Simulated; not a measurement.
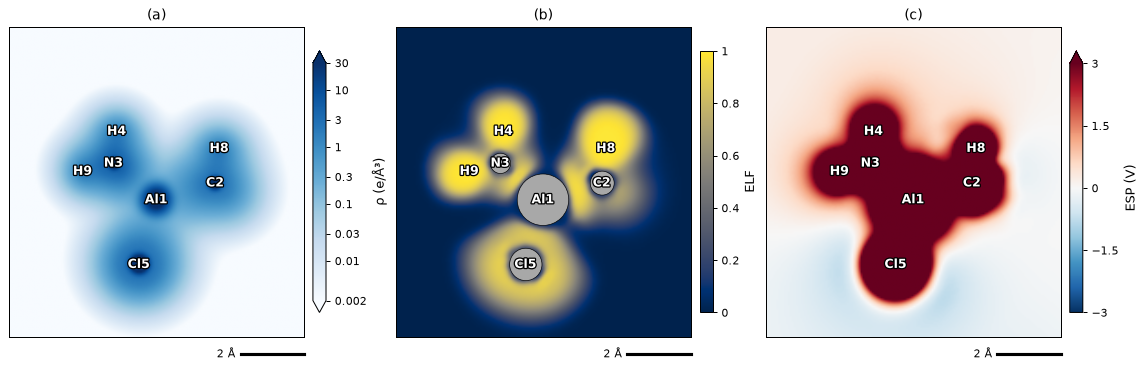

*CH5AlClN. (a) total electron density; (b) ELF; (c) electrostatic potential on the plane of atoms N3, Al1 and Cl5. Grey discs cover the atomic cores in the ELF map.*

The reactant side of a reaction path; geometry: PBE0-D4/def2-TZVP.

Computed with RKS PBE0-D4/def2-TZVPP.

Input file:

```
crystal:
  periodic: [false, false, false]
  atoms:
    - {symbol: Al, position_ang: [-0.462186, 0.041680, -0.402225]}
    - {symbol: C, position_ang: [0.808848, 1.153388, 0.545825]}
    - {symbol: N, position_ang: [-0.541392, -1.709257, -0.243066]}
    - {symbol: H, position_ang: [0.060666, -2.261603, 0.345130]}
    - {symbol: Cl, position_ang: [-1.862553, 0.902812, -1.719911]}
    - {symbol: H, position_ang: [0.292664, 1.887817, 1.170745]}
    - {symbol: H, position_ang: [1.431729, 1.716532, -0.155043]}
    - {symbol: H, position_ang: [1.469142, 0.566518, 1.188998]}
    - {symbol: H, position_ang: [-1.196819, -2.297987, -0.730554]}
basis:
  gaussian: {orbitals: def2-TZVPP}
hamiltonian: {xc: pbe0, dispersion: d4}
output: {orbitals: {seedname: orbitals}}
```

Run with:

```sh
dft run in.yaml --threads 4 --pin off --events-out ev --progress --plain --max-ram 9574MiB
```

Interpret the plot.

The plane passes through Al, C, N, H and Cl nuclei. Al–N (1.76 Å): ρ at the midpoint is about 0.87 e/Å³; the ELF peaks at about 0.90 between the atoms (a short, strongly polar bond). C–Al (1.94 Å): the density is about 0.74 e/Å³ at the midpoint; the ELF peaks at about 0.95 between the atoms: a shared but strongly polarised pair. Al–Cl (2.11 Å): ρ is about 0.72 e/Å³ halfway; the ELF peaks at about 0.85 in the valence shell of Cl, 0.9 Å from its nucleus, and is about 0.80 at the midpoint. N–H (1.01 Å): ρ is about 2.9 e/Å³ halfway; the ELF climbs to about 1 towards the hydrogen, as it does in any bond to H: a covalent bond by its length. C–H (1.09 Å): the density is about 1.9 e/Å³ at the midpoint; the ELF climbs to about 1 towards the hydrogen: a covalent bond by its length. The ELF also peaks beside Cl5, away from the bonds: lone-pair regions. Outside the dense part of the molecule the potential is most negative (−0.8 V) near Cl5.

The PBE0-D4/def2-TZVPP run behind this (9 atoms in its input) took 1.8 s (wall time) on 4 threads of Arm Neoverse V2. The host was shared with other jobs. The program was a development build.
